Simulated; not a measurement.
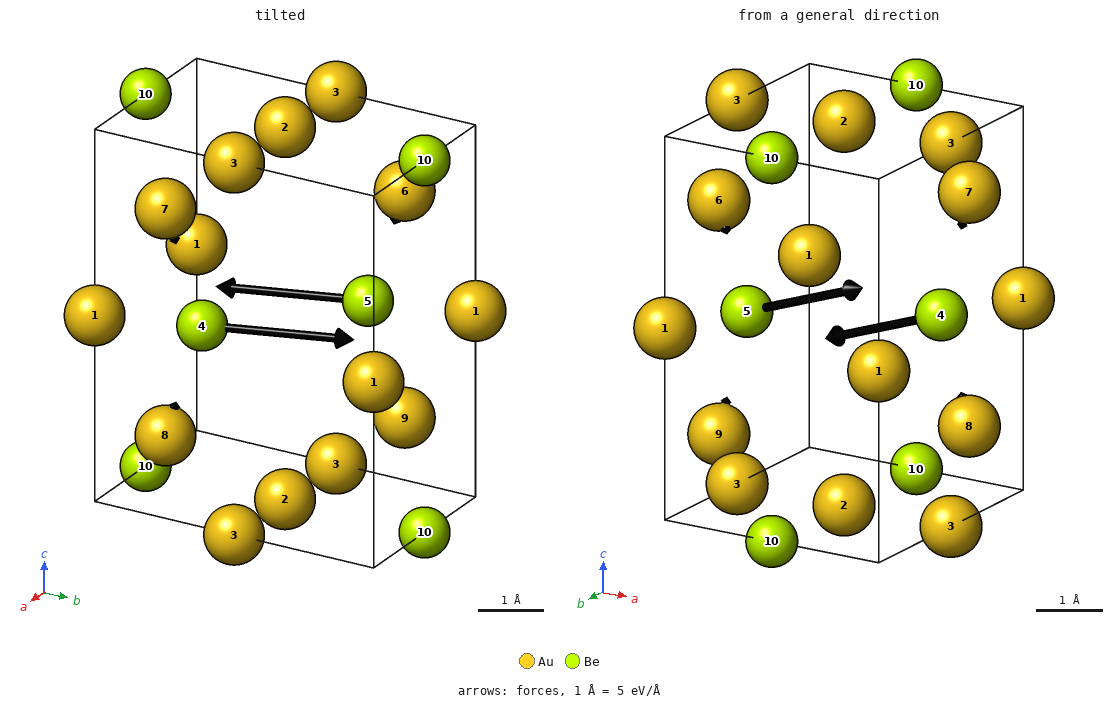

The figure gives a spheres-only picture of the atoms, viewed slightly off an axis and from a general direction. Thin lines show the simulation cell, with boundary atoms drawn in all their periodic places. The arrows are the computed forces on the atoms.

System: Be$_{3}$Au$_{7}$. Setup: DFT, PAW plane waves, PBE; E_cut = 420 eV, 8×6×6 k-points, Fermi-Dirac smearing of 0.1 eV, no spin polarisation.

Question: Would an optimiser stop at this geometry?

Answer: No. The atoms still feel forces of up to about 11 eV/Å, far above a usual threshold of 0.01 to 0.03 eV/Å.

Question: On which atom is the force largest?

Answer: Be4 and Be5, about 11 eV/Å.

The model is a generated cell, made by putting these elements into a known structure type (the compound may or may not exist in this form); its atoms and cell weren't optimised. It was run through an electronic-structure code as a DFT input.

The run behind this (10 atoms in its input) took 4.5 min of wall time on one thread (processor not recorded). The program was a development build.
